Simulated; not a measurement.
# Density of states of liquid ethylene glycol at 300 K

Liquid ethylene glycol at 300 K. The cell, 170 atoms, is a snapshot of molecular dynamics with a classical force field. Computed with PBE (a plane-wave cutoff of 420 eV and the Γ point alone). The curves show what each element contributes.

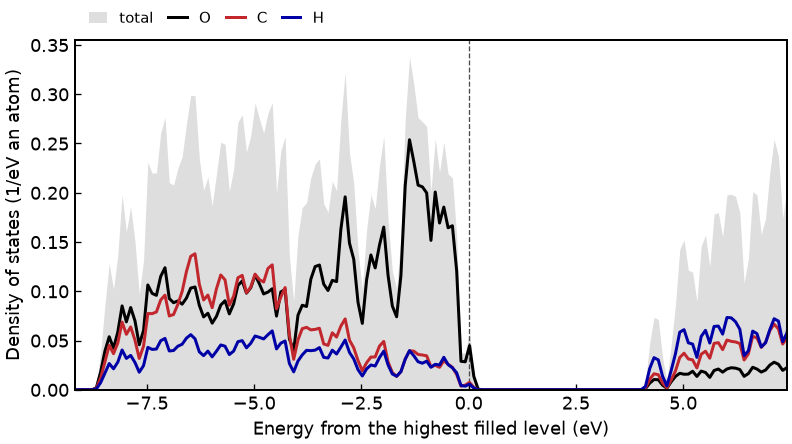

Filled and empty levels are 4.3 eV apart. Only the Γ point was run; other k-points may narrow this a little. The uppermost 1.5 eV of filled states are mostly O p (about 75 %). In the first eV above the gap, H s has the largest share (about 40 %). Above the gap the curves fall short of the total, since atomic orbitals describe the empty states only in part. Gaps from PBE are as a rule too small. Another cell of the same composition would give somewhat different levels, above all at the edges of the gap, where single levels can stand apart from the rest.

Run time: 56 s on 4 threads of Arm Neoverse N1, shared host (SCF and DOS, PBE+D4, H3CO, 170 atoms, k-mesh 1×1×1, cutoff 420 eV).
